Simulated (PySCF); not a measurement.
# PrH6O6 (-2): ligand-field states

What do calculations give for the ligand-field states of PrH6O6 (-2)?

Programs: PySCF 2.14.0, with routines of our own; each step states its level. All values are computed. Atoms count from 0.

### Step 1. The starting structure

13 atoms, charge -2, states of the metal's open shell are computed; geometry from: model geometry, bond lengths from ionic radii.

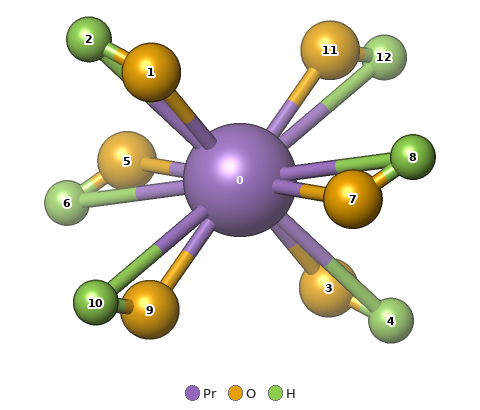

The starting geometry (praseodymium purple, oxygen amber, hydrogen green); sticks join atoms by distance alone.

### Step 2. Ligand-field states: state-averaged CASSCF in water

What the job is given:

```
{"job": {"kind": "lf", "basis": {"metal": "x2c-TZVPall", "ligand": "x2c-SVPall"}, "nevpt": true, "solvent": "water"}, "charge": -2, "metal": "Pr", "open_shell": "f1"}
Pr     0.000000     0.000000     0.000000
O      0.000000     0.000000     2.220000
H      0.800000     0.000000     2.760000
O      0.000000     0.000000    -2.220000
H     -0.800000     0.000000    -2.760000
O      2.220000     0.000000     0.000000
H      2.760000     0.800000     0.000000
O     -2.220000     0.000000     0.000000
H     -2.760000    -0.800000     0.000000
O      0.000000     2.220000     0.000000
H      0.000000     2.760000     0.800000
O     -0.000000    -2.220000     0.000000
H     -0.000000    -2.760000    -0.800000
```

Level: state-averaged CASSCF of the metal f shell, SC-NEVPT2 on the averaged canonical orbitals, state-interaction spin-orbit coupling.

On the command line:

```sh
$ OMP_NUM_THREADS=1 python lf_run.py task.json out
```

This one command runs all jobs of the session in turn.

What it wrote:

```text
basis functions 218, electrons 115, active (1e, 7o)
stage 1: DIIS on the effective Fock matrix, level shift 0.30
cycle   1  E = -9683.6795922990  dE = -9.684e+03  max|g| = 2.097e+00
cycle   2  E = -9681.9745241979  dE =  1.705e+00  max|g| = 5.223e+00
cycle   3  E = -9684.4097724788  dE = -2.435e+00  max|g| = 2.061e+00
cycle   4  E = -9686.2927519120  dE = -1.883e+00  max|g| = 3.356e-01
cycle   5  E = -9686.4067258809  dE = -1.140e-01  max|g| = 1.907e-01
cycle   6  E = -9684.2130355935  dE =  2.194e+00  max|g| = 2.082e+00
cycle   7  E = -9667.7893341339  dE =  1.642e+01  max|g| = 6.130e+00
cycle   8  E = -9652.2181307471  dE =  1.557e+01  max|g| = 1.102e+01
cycle   9  E = -9635.4786484995  dE =  1.674e+01  max|g| = 1.243e+01
cycle  10  E = -9630.5774019949  dE =  4.901e+00  max|g| = 7.954e+00
cycle  11  E = -9630.0652866252  dE =  5.121e-01  max|g| = 6.854e+00
cycle  12  E = -9630.5808571217  dE = -5.156e-01  max|g| = 7.746e+00
cycle  13  E = -9631.3231424388  dE = -7.423e-01  max|g| = 7.761e+00
cycle  14  E = -9632.9471074894  dE = -1.624e+00  max|g| = 7.624e+00
cycle  15  E = -9634.8997204938  dE = -1.953e+00  max|g| = 7.195e+00
stage 2: quasi-Newton rotations from the point of smallest gradient
cycle  17  E = -9686.4928360902  dE = -8.611e-02  max|g| = 8.093e-02
cycle  18  E = -9686.5032695586  dE = -1.043e-02  max|g| = 1.833e-02
cycle  19  E = -9686.5042301358  dE = -9.606e-04  max|g| = 7.993e-03
cycle  20  E = -9686.5043325237  dE = -1.024e-04  max|g| = 4.333e-03
cycle  21  E = -9686.5043448991  dE = -1.238e-05  max|g| = 6.850e-04
cycle  22  E = -9686.5043460986  dE = -1.199e-06  max|g| = 1.285e-04
cycle  23  E = -9686.5043461548  dE = -5.618e-08  max|g| = 4.278e-05
cycle  24  E = -9686.5043461609  dE = -6.146e-09  max|g| = 1.594e-05
cycle  25  E = -9686.5043461615  dE = -5.111e-10  max|g| = 5.919e-06
converged average energy = -9686.5043461615

 mult deg   label        CASSCF/cm-1   NEVPT2/cm-1
   2   1   2Au                 0.0           0.0
   2   1   2Au               851.7         939.0
   2   2   2Eu              1116.0        1257.2
   2   1   2Au              2830.7        3285.2
   2   2   2Eu              3278.0        3922.3

spin-orbit levels / cm-1
      0.00  x2  2Au 0.61 2Eu 0.22 2Au 0.17
   1644.96  x2  2Au 0.50 2Eu 0.22 2Au 0.19
   1798.81  x2  2Eu 0.78 2Eu 0.22
   3124.76  x2  2Eu 0.45 2Au 0.38 2Au 0.17
   4849.76  x2  2Au 0.61 2Au 0.16 2Eu 0.12
   5377.29  x2  2Eu 0.78 2Eu 0.22
   6199.91  x2  2Eu 0.80 2Au 0.19
```

It took 37 s on 1 thread of AMD EPYC 7R43, shared host; peak memory 0.64 GiB.

From this job:

| quantity | value |
| --- | --- |
| spin-orbit constant ζ | 868 cm⁻¹ |

Powder susceptibility:

```
T (K)  χT (cm³ K/mol)  μ(eff)
    2           0.106    0.92
    5           0.108    0.93
   10           0.111    0.94
   20           0.116    0.96
   30           0.122    0.99
   50           0.132    1.03
   75           0.146    1.08
  100           0.159    1.13
  150           0.186    1.22
  200           0.213    1.31
  250           0.240    1.39
  300           0.268    1.46
```

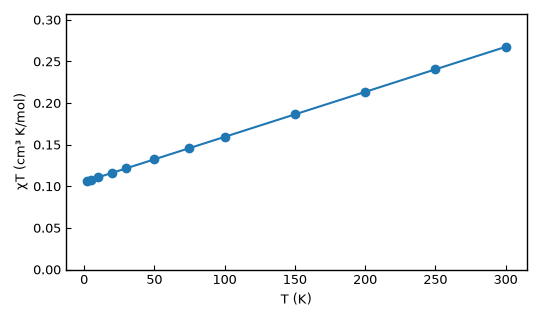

χT against temperature.

### Step 3. Ligand-field states: state-averaged CASSCF (axial bond length × 0.9) in water

What the job is given:

```
{"job": {"kind": "lf", "basis": {"metal": "x2c-TZVPall", "ligand": "x2c-SVPall"}, "nevpt": true, "solvent": "water", "reuse": true}, "charge": -2, "metal": "Pr", "open_shell": "f1"}
Pr     0.000000     0.000000     0.000000
O      0.000000     0.000000     1.998000
H      0.800000     0.000000     2.538000
O      0.000000     0.000000    -1.998000
H     -0.800000     0.000000    -2.538000
O      2.220000     0.000000     0.000000
H      2.760000     0.800000     0.000000
O     -2.220000     0.000000     0.000000
H     -2.760000    -0.800000     0.000000
O      0.000000     2.220000     0.000000
H      0.000000     2.760000     0.800000
O     -0.000000    -2.220000     0.000000
H     -0.000000    -2.760000    -0.800000
```

Method: state-averaged CASSCF of the metal f shell, SC-NEVPT2 on the averaged canonical orbitals, state-interaction spin-orbit coupling.

What it wrote:

```text
basis functions 218, electrons 115, active (1e, 7o)
start from the orbitals of the previous structure
stage 1: DIIS on the effective Fock matrix, level shift 0.30
cycle   1  E = -9682.4140562138  dE = -9.682e+03  max|g| = 4.146e+01
cycle   2  E = -9685.1669800720  dE = -2.753e+00  max|g| = 1.472e+00
cycle   3  E = -9686.1220002434  dE = -9.550e-01  max|g| = 6.871e-01
cycle   4  E = -9686.3047767672  dE = -1.828e-01  max|g| = 3.468e-01
cycle   5  E = -9686.4054608401  dE = -1.007e-01  max|g| = 1.866e-01
cycle   6  E = -9686.3975901553  dE =  7.871e-03  max|g| = 1.966e-01
cycle   7  E = -9686.4038069552  dE = -6.217e-03  max|g| = 1.842e-01
cycle   8  E = -9685.3787379241  dE =  1.025e+00  max|g| = 1.951e+00
cycle   9  E = -9680.4290753624  dE =  4.950e+00  max|g| = 4.306e+00
cycle  10  E = -9671.3105190201  dE =  9.119e+00  max|g| = 7.369e+00
cycle  11  E = -9661.7431627081  dE =  9.567e+00  max|g| = 8.435e+00
cycle  12  E = -9654.3882897078  dE =  7.355e+00  max|g| = 8.104e+00
cycle  13  E = -9649.9128616573  dE =  4.475e+00  max|g| = 6.211e+00
cycle  14  E = -9647.3745729612  dE =  2.538e+00  max|g| = 4.670e+00
cycle  15  E = -9647.1911998167  dE =  1.834e-01  max|g| = 7.098e+00
stage 2: quasi-Newton rotations from the point of smallest gradient
cycle  17  E = -9686.4500617596  dE = -4.625e-02  max|g| = 7.727e-02
cycle  18  E = -9686.4594869744  dE = -9.425e-03  max|g| = 3.986e-02
cycle  19  E = -9686.4616427853  dE = -2.156e-03  max|g| = 1.037e-02
cycle  20  E = -9686.4619034167  dE = -2.606e-04  max|g| = 4.008e-03
cycle  21  E = -9686.4619588368  dE = -5.542e-05  max|g| = 2.315e-03
cycle  22  E = -9686.4619669434  dE = -8.107e-06  max|g| = 3.856e-04
cycle  23  E = -9686.4619677178  dE = -7.744e-07  max|g| = 1.579e-04
cycle  24  E = -9686.4619678096  dE = -9.186e-08  max|g| = 9.111e-05
cycle  25  E = -9686.4619678277  dE = -1.803e-08  max|g| = 2.356e-05
cycle  26  E = -9686.4619678297  dE = -1.999e-09  max|g| = 8.705e-06
converged average energy = -9686.4619678297

 mult deg   label        CASSCF/cm-1   NEVPT2/cm-1
   2   1   2Au                 0.0           0.0
   2   1   2Au               880.5         978.8
   2   1   2Au              1426.0        1537.8
   2   1   2Au              1558.6        1703.2
   2   1   2Au              3166.2        3593.6
   2   1   2Au              3548.3        4089.1
   2   1   2Au              5956.4        6970.6

spin-orbit levels / cm-1
      0.00  x2  2Au 0.65 2Au 0.16 2Au 0.11
   1538.73  x2  2Au 0.49 2Au 0.20 2Au 0.12
   2503.10  x2  2Au 0.52 2Au 0.25 2Au 0.07
   3171.71  x2  2Au 0.32 2Au 0.31 2Au 0.21
   5182.62  x2  2Au 0.69 2Au 0.09 2Au 0.09
   5639.13  x2  2Au 0.72 2Au 0.09 2Au 0.07
   8502.60  x2  2Au 0.91 2Au 0.04
```

Wall time 30 s (1 thread of AMD EPYC 7R43, shared host); peak memory 0.66 GiB.

Key values:

```
             quantity     value
spin-orbit constant ζ  858 cm⁻¹
```

Powder susceptibility:

```csv
T (K),χT (cm³ K/mol),μ(eff)
2,0.084,0.82
20,0.093,0.86
100,0.134,1.03
300,0.235,1.37
```

### Step 4. Ligand-field states: state-averaged CASSCF (axial bond length × 0.95) in water

Settings changed since step 3:

```diff
@@ -2,6 +2,6 @@
 Pr     0.000000     0.000000     0.000000
-O      0.000000     0.000000     1.998000
-H      0.800000     0.000000     2.538000
-O      0.000000     0.000000    -1.998000
-H     -0.800000     0.000000    -2.538000
+O      0.000000     0.000000     2.109000
+H      0.800000     0.000000     2.649000
+O      0.000000     0.000000    -2.109000
+H     -0.800000     0.000000    -2.649000
 O      2.220000     0.000000     0.000000
```

With the program's defaults for keys left out, this is: state-averaged CASSCF of the metal f shell, SC-NEVPT2 on the averaged canonical orbitals, state-interaction spin-orbit coupling.

What it wrote:

```text
basis functions 218, electrons 115, active (1e, 7o)
start from the orbitals of the previous structure
stage 1: DIIS on the effective Fock matrix, level shift 0.30
cycle   1  E = -9685.0175407221  dE = -9.685e+03  max|g| = 2.793e+01
cycle   2  E = -9686.4123564315  dE = -1.395e+00  max|g| = 3.864e-01
cycle   3  E = -9681.5850363597  dE =  4.827e+00  max|g| = 4.283e+00
cycle   4  E = -9679.9143399295  dE =  1.671e+00  max|g| = 4.210e+00
cycle   5  E = -9665.5690570607  dE =  1.435e+01  max|g| = 7.519e+00
cycle   6  E = -9653.4214485224  dE =  1.215e+01  max|g| = 7.752e+00
cycle   7  E = -9647.8091128546  dE =  5.612e+00  max|g| = 5.712e+00
cycle   8  E = -9645.5788854625  dE =  2.230e+00  max|g| = 5.340e+00
cycle   9  E = -9644.5541304641  dE =  1.025e+00  max|g| = 5.945e+00
cycle  10  E = -9643.7488231658  dE =  8.053e-01  max|g| = 6.010e+00
cycle  11  E = -9642.5820533371  dE =  1.167e+00  max|g| = 9.041e+00
cycle  12  E = -9640.6791562213  dE =  1.903e+00  max|g| = 1.266e+01
cycle  13  E = -9667.4534887085  dE = -2.677e+01  max|g| = 4.640e+00
cycle  14  E = -9673.7487493897  dE = -6.295e+00  max|g| = 4.744e+00
cycle  15  E = -9683.0444055678  dE = -9.296e+00  max|g| = 7.529e-01
stage 2: quasi-Newton rotations from the point of smallest gradient
cycle  17  E = -9686.4894094463  dE = -7.705e-02  max|g| = 4.692e-02
cycle  18  E = -9686.4925648965  dE = -3.155e-03  max|g| = 2.048e-02
cycle  19  E = -9686.4931476186  dE = -5.827e-04  max|g| = 6.089e-03
cycle  20  E = -9686.4931933243  dE = -4.571e-05  max|g| = 2.285e-03
cycle  21  E = -9686.4932014990  dE = -8.175e-06  max|g| = 7.808e-04
cycle  22  E = -9686.4932024342  dE = -9.352e-07  max|g| = 1.655e-04
cycle  23  E = -9686.4932025307  dE = -9.649e-08  max|g| = 2.813e-05
cycle  24  E = -9686.4932025364  dE = -5.679e-09  max|g| = 1.868e-05
cycle  25  E = -9686.4932025372  dE = -8.022e-10  max|g| = 5.378e-06
converged average energy = -9686.4932025372

 mult deg   label        CASSCF/cm-1   NEVPT2/cm-1
   2   1   2Au                 0.0           0.0
   2   1   2Au               894.5         986.4
   2   1   2Au              1198.2        1331.6
   2   1   2Au              1282.8        1430.1
   2   1   2Au              2986.3        3443.7
   2   1   2Au              3308.8        3896.1
   2   1   2Au              4241.1        5015.9

spin-orbit levels / cm-1
      0.00  x2  2Au 0.63 2Au 0.16 2Au 0.11
   1597.79  x2  2Au 0.45 2Au 0.16 2Au 0.15
   2088.25  x2  2Au 0.39 2Au 0.34 2Au 0.10
   3139.13  x2  2Au 0.36 2Au 0.25 2Au 0.20
   5006.09  x2  2Au 0.64 2Au 0.13 2Au 0.10
   5523.97  x2  2Au 0.63 2Au 0.11 2Au 0.11
   6858.52  x2  2Au 0.76 2Au 0.12 2Au 0.09
```

Run time: 29 s. Hardware: 1 thread of AMD EPYC 7R43, shared host; peak memory 0.66 GiB.

Key values:

```csv
quantity,value
spin-orbit constant ζ,864 cm⁻¹
```

Powder susceptibility:

```csv
T (K),χT (cm³ K/mol),μ(eff)
2,0.096,0.88
20,0.106,0.92
100,0.148,1.09
300,0.253,1.42
```

### Step 5. Ligand-field states: state-averaged CASSCF (axial bond length × 1.05) in water

Settings changed since step 4:

```diff
@@ -2,6 +2,6 @@
 Pr     0.000000     0.000000     0.000000
-O      0.000000     0.000000     2.109000
-H      0.800000     0.000000     2.649000
-O      0.000000     0.000000    -2.109000
-H     -0.800000     0.000000    -2.649000
+O      0.000000     0.000000     2.331000
+H      0.800000     0.000000     2.871000
+O      0.000000     0.000000    -2.331000
+H     -0.800000     0.000000    -2.871000
 O      2.220000     0.000000     0.000000
```

With the program's defaults for keys left out, this is: state-averaged CASSCF of the metal f shell, SC-NEVPT2 on the averaged canonical orbitals, state-interaction spin-orbit coupling.

What it wrote:

```text
basis functions 218, electrons 115, active (1e, 7o)
start from the orbitals of the previous structure
stage 1: DIIS on the effective Fock matrix, level shift 0.30
cycle   1  E = -9684.0122776162  dE = -9.684e+03  max|g| = 2.042e+01
cycle   2  E = -9686.3171199987  dE = -2.305e+00  max|g| = 5.849e-01
cycle   3  E = -9680.2539325892  dE =  6.063e+00  max|g| = 5.431e+00
cycle   4  E = -9680.5439746775  dE = -2.900e-01  max|g| = 4.838e+00
cycle   5  E = -9671.9725921587  dE =  8.571e+00  max|g| = 7.500e+00
cycle   6  E = -9659.3285914153  dE =  1.264e+01  max|g| = 1.084e+01
cycle   7  E = -9650.3851220903  dE =  8.943e+00  max|g| = 1.219e+01
cycle   8  E = -9644.5180599889  dE =  5.867e+00  max|g| = 1.379e+01
cycle   9  E = -9639.9170862166  dE =  4.601e+00  max|g| = 1.485e+01
cycle  10  E = -9636.8961159622  dE =  3.021e+00  max|g| = 1.370e+01
...
cycle  65  E = -9686.4684503286  dE = -3.126e-02  max|g| = 8.879e-02
cycle  66  E = -9686.4799537803  dE = -1.150e-02  max|g| = 8.592e-02
cycle  68  E = -9686.4960259665  dE = -1.607e-02  max|g| = 6.378e-02
cycle  69  E = -9686.5019194230  dE = -5.893e-03  max|g| = 2.047e-02
cycle  70  E = -9686.5024709487  dE = -5.515e-04  max|g| = 8.321e-03
cycle  71  E = -9686.5025203380  dE = -4.939e-05  max|g| = 1.818e-03
cycle  72  E = -9686.5025259642  dE = -5.626e-06  max|g| = 3.597e-04
cycle  73  E = -9686.5025262502  dE = -2.860e-07  max|g| = 1.082e-04
cycle  74  E = -9686.5025263015  dE = -5.129e-08  max|g| = 7.476e-05
cycle  75  E = -9686.5025263108  dE = -9.275e-09  max|g| = 1.893e-05
cycle  76  E = -9686.5025263116  dE = -8.095e-10  max|g| = 5.356e-06
converged average energy = -9686.5025263116

 mult deg   label        CASSCF/cm-1   NEVPT2/cm-1
   2   1   2Au                 0.0           0.0
   2   1   2Au               767.9         853.0
   2   1   2Au              1008.8        1143.2
   2   1   2Au              1113.9        1254.7
   2   1   2Au              2398.0        2835.8
   2   1   2Au              3043.1        3627.0
   2   1   2Au              3348.4        4051.8

spin-orbit levels / cm-1
      0.00  x2  2Au 0.60 2Au 0.18 2Au 0.11
   1421.76  x2  2Au 0.36 2Au 0.29 2Au 0.21
   1859.64  x2  2Au 0.44 2Au 0.19 2Au 0.13
   3110.95  x2  2Au 0.39 2Au 0.22 2Au 0.21
   4605.99  x2  2Au 0.63 2Au 0.15 2Au 0.12
   5211.93  x2  2Au 0.49 2Au 0.23 2Au 0.16
   6170.46  x2  2Au 0.60 2Au 0.28 2Au 0.10
```

It took 59 s on 1 thread of AMD EPYC 7R43, shared host; peak memory 0.66 GiB.

Warnings kept with the result: spin Hamiltonian not valid, low-lying orbital states.

Key values:

```csv
quantity,value
spin-orbit constant ζ,870 cm⁻¹
```

Powder susceptibility:

```csv
T (K),χT (cm³ K/mol),μ(eff)
2,0.114,0.96
20,0.125,1.00
100,0.170,1.17
300,0.283,1.50
```

### Step 6. Ligand-field states: state-averaged CASSCF (axial bond length × 1.1) in water

Settings changed since step 5:

```diff
@@ -2,6 +2,6 @@
 Pr     0.000000     0.000000     0.000000
-O      0.000000     0.000000     2.331000
-H      0.800000     0.000000     2.871000
-O      0.000000     0.000000    -2.331000
-H     -0.800000     0.000000    -2.871000
+O      0.000000     0.000000     2.442000
+H      0.800000     0.000000     2.982000
+O      0.000000     0.000000    -2.442000
+H     -0.800000     0.000000    -2.982000
 O      2.220000     0.000000     0.000000
```

Level: state-averaged CASSCF of the metal f shell, SC-NEVPT2 on the averaged canonical orbitals, state-interaction spin-orbit coupling.

What it wrote:

```text
basis functions 218, electrons 115, active (1e, 7o)
start from the orbitals of the previous structure
stage 1: DIIS on the effective Fock matrix, level shift 0.30
cycle   1  E = -9686.1053146285  dE = -9.686e+03  max|g| = 8.183e+00
cycle   2  E = -9686.1043872167  dE =  9.274e-04  max|g| = 8.673e-01
cycle   3  E = -9686.3527708964  dE = -2.484e-01  max|g| = 2.458e-01
cycle   4  E = -9686.2649995435  dE =  8.777e-02  max|g| = 5.942e-01
cycle   5  E = -9686.4094716319  dE = -1.445e-01  max|g| = 2.758e-01
cycle   6  E = -9686.4299404018  dE = -2.047e-02  max|g| = 1.599e-01
cycle   7  E = -9686.3141715426  dE =  1.158e-01  max|g| = 3.751e-01
cycle   8  E = -9685.5510531671  dE =  7.631e-01  max|g| = 1.243e+00
cycle   9  E = -9681.1914467652  dE =  4.360e+00  max|g| = 4.088e+00
cycle  10  E = -9670.9435646477  dE =  1.025e+01  max|g| = 7.789e+00
cycle  11  E = -9660.5528987120  dE =  1.039e+01  max|g| = 7.401e+00
cycle  12  E = -9654.0182302198  dE =  6.535e+00  max|g| = 5.881e+00
cycle  13  E = -9653.7009639376  dE =  3.173e-01  max|g| = 7.667e+00
cycle  14  E = -9653.7635802326  dE = -6.262e-02  max|g| = 8.140e+00
cycle  15  E = -9651.7801271779  dE =  1.983e+00  max|g| = 8.849e+00
stage 2: quasi-Newton rotations from the point of smallest gradient
cycle  17  E = -9686.4818416946  dE = -5.190e-02  max|g| = 8.939e-02
cycle  18  E = -9686.4920125056  dE = -1.017e-02  max|g| = 2.220e-02
cycle  19  E = -9686.4927153007  dE = -7.028e-04  max|g| = 8.367e-03
cycle  20  E = -9686.4927919682  dE = -7.667e-05  max|g| = 2.980e-03
cycle  21  E = -9686.4928009133  dE = -8.945e-06  max|g| = 7.670e-04
cycle  22  E = -9686.4928021629  dE = -1.250e-06  max|g| = 2.958e-04
cycle  23  E = -9686.4928022263  dE = -6.343e-08  max|g| = 5.415e-05
cycle  24  E = -9686.4928022357  dE = -9.411e-09  max|g| = 2.198e-05
cycle  25  E = -9686.4928022367  dE = -1.050e-09  max|g| = 6.112e-06
converged average energy = -9686.4928022367

 mult deg   label        CASSCF/cm-1   NEVPT2/cm-1
   2   1   2Au                 0.0           0.0
   2   1   2Au               684.3         762.7
   2   1   2Au               935.9        1065.9
   2   1   2Au              1125.9        1265.1
   2   1   2Au              1981.9        2373.9
   2   1   2Au              3071.1        3664.6
   2   1   2Au              3462.0        4224.9

spin-orbit levels / cm-1
      0.00  x2  2Au 0.59 2Au 0.19 2Au 0.11
   1204.42  x2  2Au 0.32 2Au 0.32 2Au 0.24
   1972.85  x2  2Au 0.46 2Au 0.15 2Au 0.13
   3098.04  x2  2Au 0.39 2Au 0.22 2Au 0.19
   4321.14  x2  2Au 0.64 2Au 0.15 2Au 0.15
   5209.88  x2  2Au 0.54 2Au 0.19 2Au 0.16
   6311.23  x2  2Au 0.66 2Au 0.27 2Au 0.05
```

Run time: 29 s. Hardware: 1 thread of AMD EPYC 7R43, shared host; peak memory 0.66 GiB.

Warnings kept with the result: spin Hamiltonian not valid, low-lying orbital states.

Key values:

| quantity | value |
| --- | --- |
| spin-orbit constant ζ | 872 cm⁻¹ |

Powder susceptibility:

```
T (K)  χT (cm³ K/mol)  μ(eff)
    2           0.123    0.99
   20           0.133    1.03
  100           0.181    1.20
  300           0.301    1.55
```

### Step 7. Ligand field across the series

From the NEVPT2 states (cm⁻¹; the spread is that of the fitted one-electron ligand-field levels):

```
step                   setting  ground state  next state  orbital spread    ζ  μ(eff), 300 K
   2                  as given           2Au  2Au at 939            3922  868           1.46
   3   axial bond length × 0.9           2Au  2Au at 979            6971  858           1.37
   4  axial bond length × 0.95           2Au  2Au at 986            5016  864           1.42
   5  axial bond length × 1.05           2Au  2Au at 853            4052  870           1.50
   6   axial bond length × 1.1           2Au  2Au at 763            4225  872           1.55
```

### Step 8. Outcome

| quantity | value |
| --- | --- |
| spin-orbit constant ζ (step 2, state-averaged CASSCF in water) | 868 cm⁻¹ |
| ground multiplicity, μ(eff) at 300 K (step 2, 6 donors at 2.22 Å) | 2, 1.46 μB |
| ground multiplicity, μ(eff) at 300 K (step 3, 6 donors at 2.00 to 2.22 Å) | 2, 1.37 μB |
| ground multiplicity, μ(eff) at 300 K (step 4, 6 donors at 2.11 to 2.22 Å) | 2, 1.42 μB |
| ground multiplicity, μ(eff) at 300 K (step 5, 6 donors at 2.22 to 2.33 Å) | 2, 1.50 μB |
| ground multiplicity, μ(eff) at 300 K (step 6, 6 donors at 2.22 to 2.44 Å) | 2, 1.55 μB |

In step 2, χT goes from 0.11 at 2 K to 0.27 cm³ K/mol at 300 K, as higher levels fill or mix in. The spread of the ligand-field levels runs from 3922 cm⁻¹ (as given) to 6971 cm⁻¹ (axial bond length × 0.9); μ(eff) at 300 K: 1.37 to 1.55 μB.
